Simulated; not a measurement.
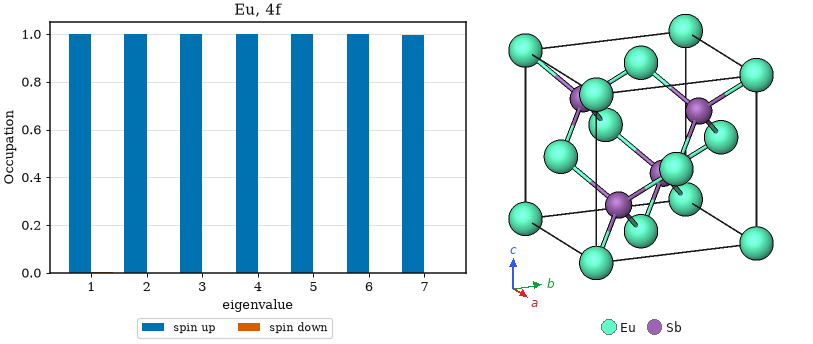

Eigenvalues of the local occupation matrix of the f shell (Löwdin-orthogonalised atomic projectors). The structure is drawn too.

Calculation on EuSb, space group F-43m, 2 atoms in the cell, zincblende type.

DFT PBE+U, scalar-relativistic, plane waves, PAW, Ueff = 6 eV on Eu f, spin-polarised, 4×4×4 k mesh, 420 eV cutoff, Gaussian smearing of 0.05 eV.

What configuration do these occupations show?

Counting eigenvalues over 0.6 as filled, Eu has 7 filled f states (f⁷), 7 up and 0 down; the eigenvalues sum to 7.0.

The structure was built from a prototype or by substitution, so it need not be a known phase. The k mesh is coarse for this system. Spin-orbit coupling is left out, which matters for Eu. Open shells can settle in several states, and this one need not be the lowest.

Time and hardware: the run behind this (2 atoms in its input, 3 SCF iterations) needed 3.3 s on 2 threads of Arm Neoverse V1, with a peak memory of 0.38 GiB. The host was shared, and the program was a development build.
